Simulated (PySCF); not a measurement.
C₃H₁₂B₂Cl₂Si₂

The calculation's input:

```
{"job": {"kind": "nmr", "xc": "PBE0", "basis": "pcSseg-1"}, "charge": 0, "multiplicity": 1}
C     -1.409803    -0.407987     1.272976
B     -0.673377    -0.598341    -0.108068
C     -0.778733    -1.978891    -0.873515
C      0.185653     0.552279    -0.727719
Si    -0.860694     2.082196    -1.182733
Si     1.654115     1.007768     0.418311
B      2.483723    -0.725271     0.924493
Cl     3.439850    -1.631821    -0.187258
Cl     2.147462    -1.486698     2.430742
H     -2.482878    -0.567936     1.170566
H     -1.068704    -1.152836     1.992228
H     -1.264254     0.571640     1.721738
H      0.211112    -2.416971    -1.009314
H     -1.397582    -2.720853    -0.373608
H     -1.179181    -1.839322    -1.877814
H      0.644062     0.219365    -1.666158
H     -0.004371     3.059295    -1.860703
H     -1.462076     2.700395    -0.001259
H     -1.930917     1.671689    -2.101749
H      1.188232     1.777777     1.581593
H      2.549442     1.901468    -0.335923
```

Launched as:

```sh
OMP_NUM_THREADS=1 python probes_run.py task.json out
```

Geometry: GFN2-xTB.

The calculation used PBE0/pcSseg-1, SCF density, gas phase, non-relativistic in PySCF 2.14.0.

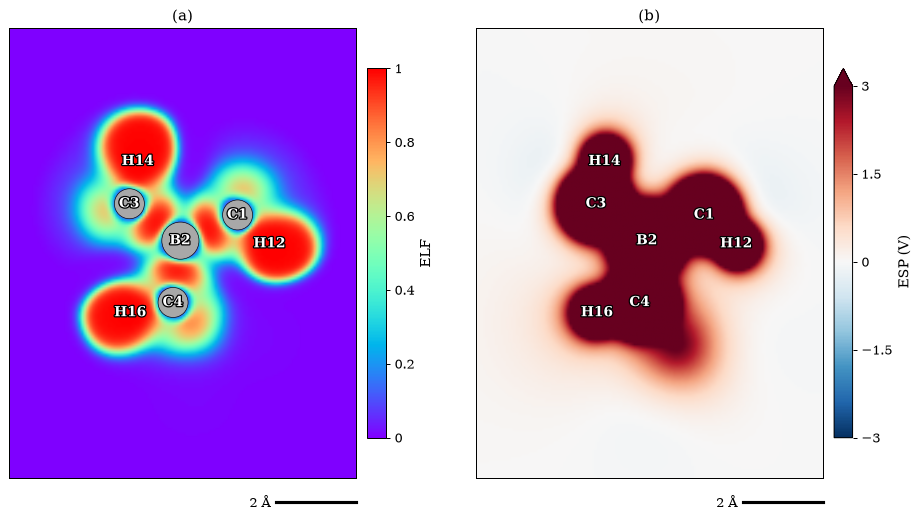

Figure 1. (a) ELF; (b) molecular electrostatic potential on the plane of atoms B2, C4 and H16. Grey discs cover the atomic cores in the ELF map.

> Interpret the plot.

- Atoms in the plane: C, B and H.
- C–B (1.56 Å): the ELF peaks at about 0.95 between the atoms: a shared electron pair.
- C–H (1.09 Å): the ELF climbs to about 1 towards the hydrogen, as it does in any bond to H (an ordinary covalent bond to hydrogen).
- The potential has no marked negative region in this plane.

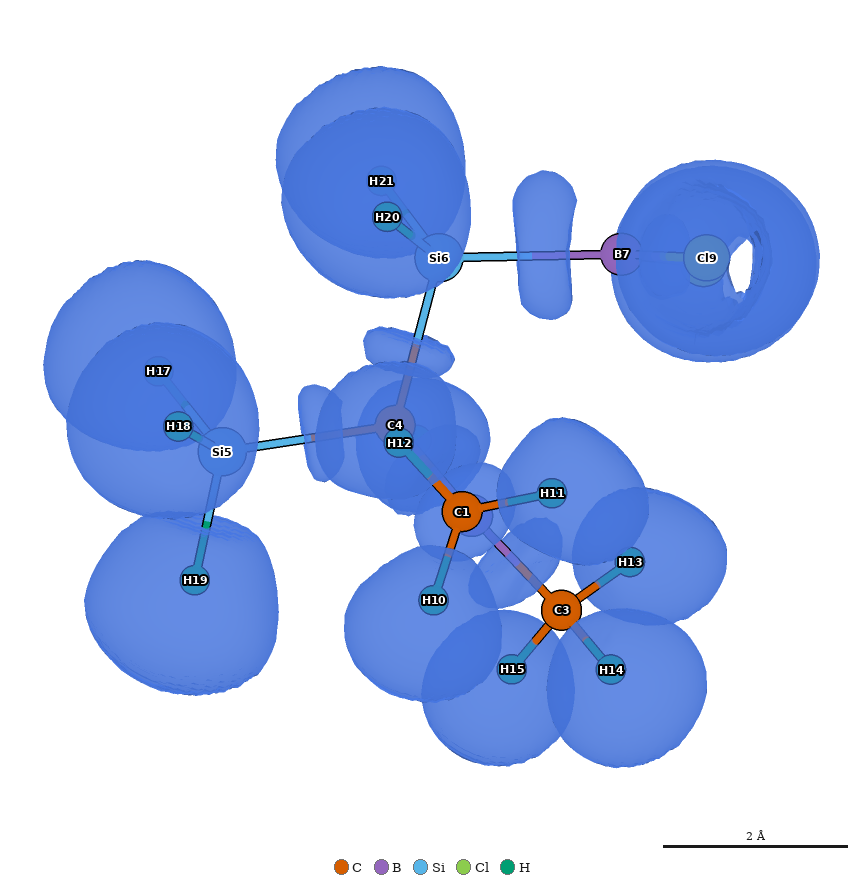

Figure 2. Isosurface of the ELF at 0.85 (blue), seen at a tilt. Only the valence region is drawn (cores and ρ < 0.01 e/Å³ removed).

> Identify the bonds, lone pairs and shells in this picture.

The ELF exceeds this value in three regions between bonded B–C atoms (shared pairs), two regions between bonded B–Cl atoms (shared pairs), one region between bonded B–Si atoms (shared pairs), two regions between bonded C–Si atoms (shared pairs), twelve regions around hydrogen nuclei and two rings or bowls of non-bonding electrons around Cl. Profiles from the grid: B–Cl (1.72 Å): the ELF peaks at about 0.90 between the atoms (a shared but strongly polarised pair).

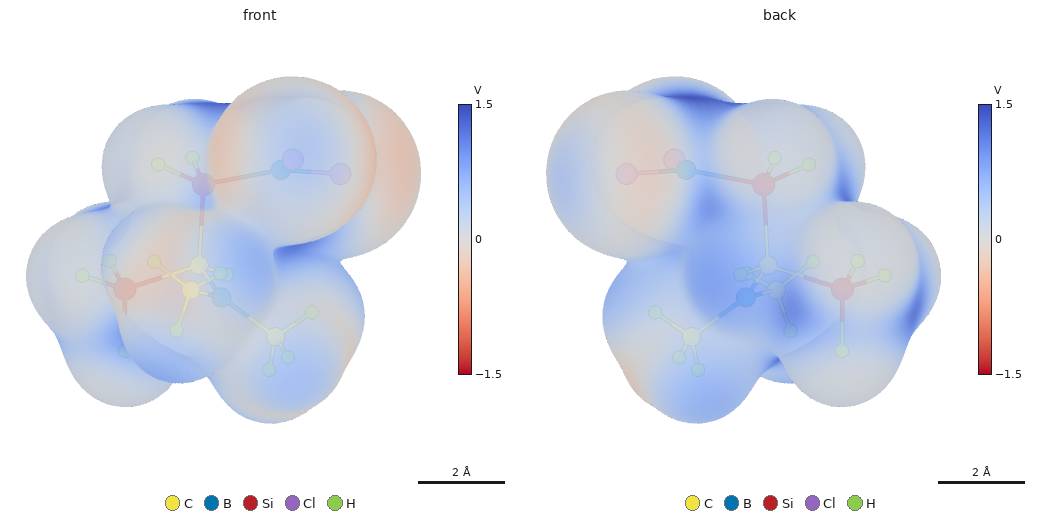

Figure 3. The molecular electrostatic potential painted on the density surface at 0.002 e/bohr³, seen from the front and from behind; red is negative and blue positive.

> Which sites attract a positive test charge, and which a negative one?

A positive charge is drawn to the negative regions and a negative charge to the positive ones. The most negative region (about −0.3 V) lies over Cl8 and Cl9, the most positive (about +1.3 V, or +30 kcal/mol for a unit charge) over B7. Cl8 shows a σ-hole: about +0.4 V, or +9 kcal/mol for a unit charge at the tip opposite its bond, against about 0.0 V on its flanks. Cl9 shows a σ-hole: about +0.4 V, or +9 kcal/mol for a unit charge at the tip opposite its bond, against about 0.0 V on its flanks.

> How polar is the molecule by this calculation?

Its dipole moment is 0.44 D.

Cost: the PBE0/pcSseg-1 NMR shielding run behind this (21 atoms in its input) took 1.9 min of wall time on one thread of Arm Neoverse N1, with a peak memory of 1.1 GiB. The host was shared, so the time is rough.
